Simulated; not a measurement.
# A look at amorphous germanium

Amorphous germanium at 5.23 g/cm³. 61 atoms were held at 3500 K as a melt, then quenched to 300 K at 6 K/ps, with Tersoff's potential (1989), then annealed at 1300 K for 20 ps. After that the atoms were relaxed with PBE in the fixed cell. At this density PBE finds a pressure of 3.4 GPa: the cell would rather grow. The frame is the periodic cell.

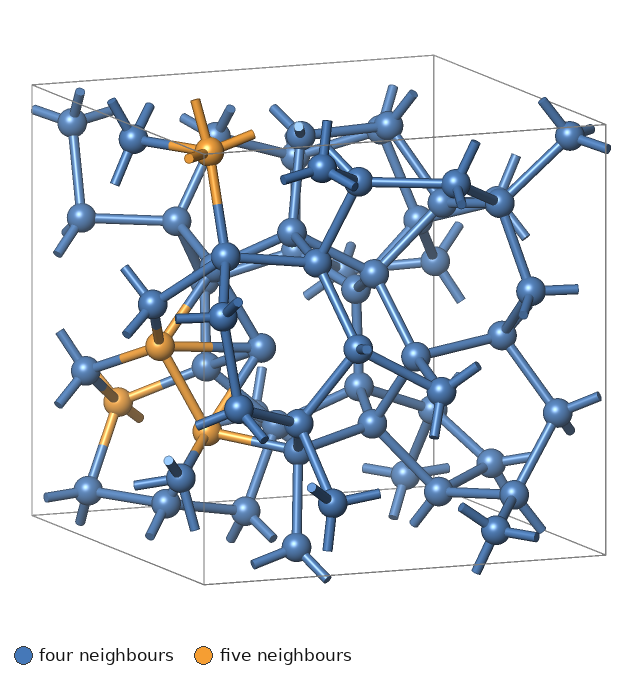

93 % of the atoms have four neighbours and 7 % five. Sticks that end in the air lead to the next copy of the cell.

Values given without a source come from calculations.

Run time: 2 min on 4 threads of AMD EPYC 9R14 (Zen 4), shared host (relaxation of atoms, PBE, Ge, 61 atoms, k-mesh 1×1×1, cutoff 420 eV).
